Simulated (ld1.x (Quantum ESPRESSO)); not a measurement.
# Pseudopotential generation for Tb: PAW, PBE

Do these settings give a usable potential? It is generated, then checked for transferability, scattering, ghosts and hardness.

Method: ld1.x (Quantum ESPRESSO) 7.5, PBE, scalar-relativistic.

### 1 Starting point

The settings as typed:

* element: terbium (Tb, Z = 65)
* type: PAW
* frozen core: [Kr] 4d10
* valence charge: 19
* reference configuration: 4f9 5s2 5p6 5d0 6s2 6p0
* partial waves: 5s (bound): rcut 1.70, rcutus 2.00 bohr; 6s (bound): rcut 1.70, rcutus 2.00 bohr; 5p (bound): rcut 2.60, rcutus 2.90 bohr; 6p (bound, empty): rcut 2.60, rcutus 2.90 bohr; 5d (bound, empty): rcut 2.00, rcutus 2.75 bohr; 5d channel at 0.3 Ry: rcut 2.00, rcutus 2.75 bohr; 4f (bound): rcut 0.85, rcutus 1.05 bohr; 4f channel at 4.4 Ry: rcut 0.85, rcutus 1.05 bohr
* local potential: all-electron potential smoothed inside 1.15 bohr (lloc = -2)
* core correction: Bessel-smoothed model core inside 1.10 bohr
* augmentation charge: BG, radius 0.95 bohr

### 2 Generating the potential

File Tb.in:

```
 &input
   title='Tb', zed=65., rel=1, dft='PBE', iswitch=3,
   config='[Xe] 4f9 5d0 6s2 6p0',
   nld=4, rlderiv=3.15, eminld=-5.0, emaxld=5.0, deld=0.02
 /
 &inputp
   pseudotype=3, lpaw=.true., tm=.true., lloc=-2, rcloc=1.15,
   nlcc=.true., new_core_ps=.true., rcore=1.10,
   which_augfun='BG', rmatch_augfun=0.95,
   file_pseudopw='Tb.UPF', file_wfcaegen='ae.wfc', file_wfcncgen='nc.wfc', file_beta='beta', file_chi='chi', file_wfcusgen='us.wfc'
 /
8
5S  1  0   2.00   0.00  1.70  2.00  0.0
6S  2  0   2.00   0.00  1.70  2.00  0.0
5P  2  1   6.00   0.00  2.60  2.90  0.0
6P  3  1   0.00   0.00  2.60  2.90  0.0
5D  3  2   0.00   0.00  2.00  2.75  0.0
5D  3  2   0.00   0.30  2.00  2.75  0.0
4F  4  3   9.00   0.00  0.85  1.05  0.0
4F  4  3   0.00   4.40  0.85  1.05  0.0
 &test
   configts(1)='4f9 5s2 5p6 5d0 6s2 6p0'
 /
```

Started as:

```sh
$ ld1.x < Tb.in > Tb.out
```

What the program wrote to Tb.out (without the banner and most projector matrices):

```text
     Program LD1 v.7.5
     --------------------------- All-electron run ----------------------------

     Tb
     scalar relativistic calculation

     atomic number is 65.00
     dft =PBE   lsd =0 sic =0 latt =0  beta=0.20 tr2=1.0E-14
     Exchange-correlation= PBE
                           (   1   4   3   4   0   0   0)
     mesh =1263 r(mesh) =  99.54529 a.u. xmin = -7.00 dx = 0.01250
     1 Ry =  13.60569312 eV, c = 137.03599908

     n l     nl                  e(Ry)          e(Ha)          e(eV)
     1 0     1S 1( 2.00)     -3811.8057     -1905.9029    -51862.2592
     2 0     2S 1( 2.00)      -631.8709      -315.9354     -8597.0414
     2 1     2P 1( 6.00)      -561.4285      -280.7143     -7638.6239
     3 0     3S 1( 2.00)      -140.1452       -70.0726     -1906.7726
     3 1     3P 1( 6.00)      -118.4253       -59.2126     -1611.2582
     4 0     4S 1( 2.00)       -27.7556       -13.8778      -377.6348
     4 1     4P 1( 6.00)       -20.6065       -10.3033      -280.3658
     3 2     3D 1(10.00)       -90.1443       -45.0722     -1226.4764
     5 0     5S 1( 2.00)        -3.4900        -1.7450       -47.4834
     5 1     5P 1( 6.00)        -1.8249        -0.9125       -24.8292
     4 2     4D 1(10.00)       -10.7983        -5.3992      -146.9188
     4 3     4F 1( 9.00)        -0.2226        -0.1113        -3.0293
     5 2     5D 1( 0.00)        -0.0956        -0.0478        -1.3001
     6 0     6S 1( 2.00)        -0.2723        -0.1361        -3.7045
     6 1     6P 1( 0.00)        -0.0861        -0.0431        -1.1719

     final scf error:  9.3E-15 reached in  29 iterations

     Etot =  -23417.890058 Ry,  -11708.945029 Ha, -318616.625721 eV

     Ekin =   25206.987023 Ry,   12603.493512 Ha,  342958.529995 eV
     Encl =  -57232.422066 Ry,  -28616.211033 Ha, -778686.771319 eV
     Eh   =    9119.289929 Ry,    4559.644965 Ha,  124074.260275 eV
     Exc  =    -511.744945 Ry,    -255.872472 Ha,   -6962.644673 eV

     normalization and overlap integrals

     s(1S/1S) =  1.000000  <r> =   0.0215  <r2> =    0.0006  r(max) =   0.0136
     s(2S/2S) =  1.000000  <r> =   0.0915  <r2> =    0.0099  r(max) =   0.0772
     s(2P/2P) =  1.000000  <r> =   0.0809  <r2> =    0.0080  r(max) =   0.0632
     s(3S/3S) =  1.000000  <r> =   0.2393  <r2> =    0.0655  r(max) =   0.2205
     s(3P/3P) =  1.000000  <r> =   0.2381  <r2> =    0.0657  r(max) =   0.2150
     s(4S/4S) =  1.000000  <r> =   0.5414  <r2> =    0.3309  r(max) =   0.5031
     s(4P/4P) =  1.000000  <r> =   0.5736  <r2> =    0.3743  r(max) =   0.5289
     s(3D/3D) =  1.000000  <r> =   0.2165  <r2> =    0.0551  r(max) =   0.1761
     s(5S/5S) =  1.000000  <r> =   1.3267  <r2> =    1.9829  r(max) =   1.1772
     s(5P/5P) =  1.000000  <r> =   1.5733  <r2> =    2.8232  r(max) =   1.3507
     s(4D/4D) =  1.000000  <r> =   0.6238  <r2> =    0.4517  r(max) =   0.5491
     s(4F/4F) =  1.000000  <r> =   0.9101  <r2> =    1.1651  r(max) =   0.5561
     s(5D/5D) =  1.000000  <r> =   3.4626  <r2> =   15.4701  r(max) =   2.1183
     s(6S/6S) =  1.000000  <r> =   4.1636  <r2> =   19.7612  r(max) =   3.5364
     s(6P/6P) =  1.000000  <r> =   5.9742  <r2> =   41.2636  r(max) =   4.8337

     ------------------------ End of All-electron run ------------------------

     --------------------- Generating PAW atomic setup --------------------

      Generating local potential from pseudized AE potential:
      Matching radius rcloc =   1.1500
      Enforcing V''(0)=0 (lloc=-2)

      Local pseudo, rcloc= 1.163 Estimated cut-off energy=    23.37 Ry

      Computing core charge for nlcc:

       r > 1.11 : true rho core
      Core charge pseudized with two Bessel functions
      Integrated core pseudo-charge :  13.01
      Wfc-us  5S rcutus= 2.015  Estimated cut-off energy=    13.36 Ry
      Wfc-us  6S rcutus= 2.015  Estimated cut-off energy=    26.43 Ry
      Wfc-us  5P rcutus= 2.932  Estimated cut-off energy=    10.18 Ry
      Wfc-us  6P rcutus= 2.932  Estimated cut-off energy=    19.11 Ry
      Wfc-us  5D rcutus= 2.720  Estimated cut-off energy=    15.21 Ry
      Wfc-us  5D rcutus= 2.720  Estimated cut-off energy=    16.60 Ry
      Wfc-us  4F rcutus= 1.052  Estimated cut-off energy=   141.93 Ry
      Wfc-us  4F rcutus= 1.052  Estimated cut-off energy=   227.16 Ry

     Required augmentation: BG   radius:    0.950000
     Message from routine us2paw:
     WARNING: using Bloechl style augmentation functions is not a good idea, as analytical overlap are not implemented in pwscf: use BESSEL or GAUSS instead.
     Message from routine us2paw:
     WARNING: using Bloechl style augmentation functions is not a good idea, as analytical overlap are not implemented in pwscf: use BESSEL or GAUSS instead.
     Message from routine us2paw:
     WARNING: using Bloechl style augmentation functions is not a good idea, as analytical overlap are not implemented in pwscf: use BESSEL or GAUSS instead.
     Message from routine us2paw:
     WARNING: using Bloechl style augmentation functions is not a good idea, as analytical overlap are not implemented in pwscf: use BESSEL or GAUSS instead.
     [... 1 repeated line left out ...]
     WARNING: using Bloechl style augmentation functions is not a good idea, as analytical overlap are not implemented in pwscf: use BESSEL or GAUSS instead.
     [... 1 repeated line left out ...]
     WARNING: using Bloechl style augmentation functions is not a good idea, as analytical overlap are not implemented in pwscf: use BESSEL or GAUSS instead.
     [... 1 repeated line left out ...]
     WARNING: using Bloechl style augmentation functions is not a good idea, as analytical overlap are not implemented in pwscf: use BESSEL or GAUSS instead.
     [... 1 repeated line left out ...]
     WARNING: using Bloechl style augmentation functions is not a good idea, as analytical overlap are not implemented in pwscf: use BESSEL or GAUSS instead.
     [... 1 repeated line left out ...]
     WARNING: using Bloechl style augmentation functions is not a good idea, as analytical overlap are not implemented in pwscf: use BESSEL or GAUSS instead.
     [... 1 repeated line left out ...]
     WARNING: using Bloechl style augmentation functions is not a good idea, as analytical overlap are not implemented in pwscf: use BESSEL or GAUSS instead.
     [... 1 repeated line left out ...]
     WARNING: using Bloechl style augmentation functions is not a good idea, as analytical overlap are not implemented in pwscf: use BESSEL or GAUSS instead.
     [... 1 repeated line left out ...]
     WARNING: using Bloechl style augmentation functions is not a good idea, as analytical overlap are not implemented in pwscf: use BESSEL or GAUSS instead.
     [... 1 repeated line left out ...]
     WARNING: using Bloechl style augmentation functions is not a good idea, as analytical overlap are not implemented in pwscf: use BESSEL or GAUSS instead.
     [... 1 repeated line left out ...]
     WARNING: using Bloechl style augmentation functions is not a good idea, as analytical overlap are not implemented in pwscf: use BESSEL or GAUSS instead.
     [... 1 repeated line left out ...]
     WARNING: using Bloechl style augmentation functions is not a good idea, as analytical overlap are not implemented in pwscf: use BESSEL or GAUSS instead.
     [... 1 repeated line left out ...]
     WARNING: using Bloechl style augmentation functions is not a good idea, as analytical overlap are not implemented in pwscf: use BESSEL or GAUSS instead.
     [... 1 repeated line left out ...]
     WARNING: using Bloechl style augmentation functions is not a good idea, as analytical overlap are not implemented in pwscf: use BESSEL or GAUSS instead.
     [... 1 repeated line left out ...]
     WARNING: using Bloechl style augmentation functions is not a good idea, as analytical overlap are not implemented in pwscf: use BESSEL or GAUSS instead.
     [... 1 repeated line left out ...]
     WARNING: using Bloechl style augmentation functions is not a good idea, as analytical overlap are not implemented in pwscf: use BESSEL or GAUSS instead.
     [... 1 repeated line left out ...]
     WARNING: using Bloechl style augmentation functions is not a good idea, as analytical overlap are not implemented in pwscf: use BESSEL or GAUSS instead.
     [... 1 repeated line left out ...]
     WARNING: using Bloechl style augmentation functions is not a good idea, as analytical overlap are not implemented in pwscf: use BESSEL or GAUSS instead.
     [... 1 repeated line left out ...]
     WARNING: using Bloechl style augmentation functions is not a good idea, as analytical overlap are not implemented in pwscf: use BESSEL or GAUSS instead.
     [... 1 repeated line left out ...]
     WARNING: using Bloechl style augmentation functions is not a good idea, as analytical overlap are not implemented in pwscf: use BESSEL or GAUSS instead.
     [... 1 repeated line left out ...]
     WARNING: using Bloechl style augmentation functions is not a good idea, as analytical overlap are not implemented in pwscf: use BESSEL or GAUSS instead.
     [... 1 repeated line left out ...]
     WARNING: using Bloechl style augmentation functions is not a good idea, as analytical overlap are not implemented in pwscf: use BESSEL or GAUSS instead.
     [... 1 repeated line left out ...]
     WARNING: using Bloechl style augmentation functions is not a good idea, as analytical overlap are not implemented in pwscf: use BESSEL or GAUSS instead.
     [... 1 repeated line left out ...]
     WARNING: using Bloechl style augmentation functions is not a good idea, as analytical overlap are not implemented in pwscf: use BESSEL or GAUSS instead.
     [... 1 repeated line left out ...]
     WARNING: using Bloechl style augmentation functions is not a good idea, as analytical overlap are not implemented in pwscf: use BESSEL or GAUSS instead.
     [... 1 repeated line left out ...]
     WARNING: using Bloechl style augmentation functions is not a good idea, as analytical overlap are not implemented in pwscf: use BESSEL or GAUSS instead.
     Gaussians generated with zeta:    36.634349

     Estimated PAW energy = -728.466352 Ryd

     The PAW screened D coefficients
    12.52164     4.72728     0.00000     0.00000     0.00000     0.00000
     0.00000     0.00000
     4.72728     1.75425     0.00000     0.00000     0.00000     0.00000
     0.00000     0.00000
     0.00000     0.00000    -0.25850     1.26665     0.00000     0.00000
     0.00000     0.00000
     0.00000     0.00000     1.26665     1.21615     0.00000     0.00000
     0.00000     0.00000
     0.00000     0.00000     0.00000     0.00000     0.11635     0.10945
     0.00000     0.00000
     0.00000     0.00000     0.00000     0.00000     0.10945     0.10485
     0.00000     0.00000
     0.00000     0.00000     0.00000     0.00000     0.00000     0.00000
    -5.23509    -4.07191
     0.00000     0.00000     0.00000     0.00000     0.00000     0.00000
    -4.07191    -5.05124

     The PAW descreened D coefficients (US)
   -17.65798    -7.51465     0.00000     0.00000     0.00000     0.00000
     0.00000     0.00000
    -7.51465    -3.13921     0.00000     0.00000     0.00000     0.00000
     0.00000     0.00000
     0.00000     0.00000    23.68280    -8.45043     0.00000     0.00000
     0.00000     0.00000
     0.00000     0.00000    -8.45043   -11.26607     0.00000     0.00000
     0.00000     0.00000
     0.00000     0.00000     0.00000     0.00000     2.21520     2.13520
     0.00000     0.00000
     0.00000     0.00000     0.00000     0.00000     2.13520     2.03025
     0.00000     0.00000
     0.00000     0.00000     0.00000     0.00000     0.00000     0.00000
    11.75374     5.25237
     0.00000     0.00000     0.00000     0.00000     0.00000     0.00000
     5.25237    -0.00325

     ------------------- End of pseudopotential generation -------------------

     [... the all-electron block is printed once more ...]


     Computing logarithmic derivative in   3.14050
     Computing logarithmic derivative in   3.14050
     Computing the partial wave expansion
     R is outside the sphere for l=    0 j= 0.00
     R is outside the sphere for l=    0 j= 0.00
     R is outside the sphere for l=    1 j= 0.00
     R is outside the sphere for l=    1 j= 0.00
     R is outside the sphere for l=    2 j= 0.00
     R is outside the sphere for l=    2 j= 0.00
     R is outside the sphere for l=    3 j= 0.00
     R is outside the sphere for l=    3 j= 0.00

     ---------------------- Testing the pseudopotential ----------------------

     Tb
     scalar relativistic calculation

     atomic number is 65.00   valence charge is 19.00
     dft = SLA  PW   PBX  PBC   lsd =0 sic =0 latt =0  beta=0.20 tr2=1.0E-14
     mesh =1263 r(mesh) =  99.54529 xmin = -7.00 dx = 0.01250

     n l     nl             e AE (Ry)        e PS (Ry)    De AE-PS (Ry)
     4 3     4F   1( 9.00)       -0.22265       -0.22269        0.00004
     1 0     5S   1( 2.00)       -3.48997       -3.49034        0.00037
     2 1     5P   1( 6.00)       -1.82491       -1.82491       -0.00000
     3 2     5D   1( 0.00)       -0.09556       -0.09558        0.00002
     2 0     6S   1( 2.00)       -0.27228       -0.27233        0.00005
     3 1     6P   1( 0.00)       -0.08613       -0.08621        0.00008

     eps = 2.1E-15  iter = 30

     Etot =  -23417.890058 Ry,  -11708.945029 Ha, -318616.625721 eV
     Etotps =  -728.466236 Ry,    -364.233118 Ha,   -9911.288057 eV

     Ekin =     492.738286 Ry,     246.369143 Ha,    6704.045913 eV
     Encl =    -953.892099 Ry,    -476.946050 Ha,  -12978.363177 eV
     Ehrt =     244.432247 Ry,     122.216123 Ha,    3325.670140 eV
     Ecxc =    -511.744670 Ry,    -255.872335 Ha,   -6962.640934 eV
     (Ecc =     -33.491091 Ry,     -16.745545 Ha,    -455.669505 eV)

     ---------------------- End of pseudopotential test ----------------------
```

Run time: 2.1 s. Hardware: 1 thread of Neoverse-V2, shared host. This counts the later configuration tests of the new file too.

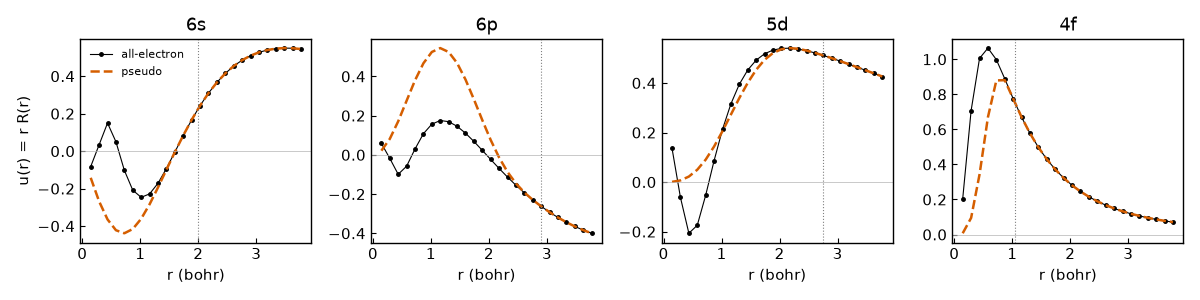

All-electron and pseudo partial waves (6s, 6p, 5d, 4f), with the matching radii dotted. The curves join 26 sampled radii, too few to resolve the innermost nodes.

[end of part 1 of 2]
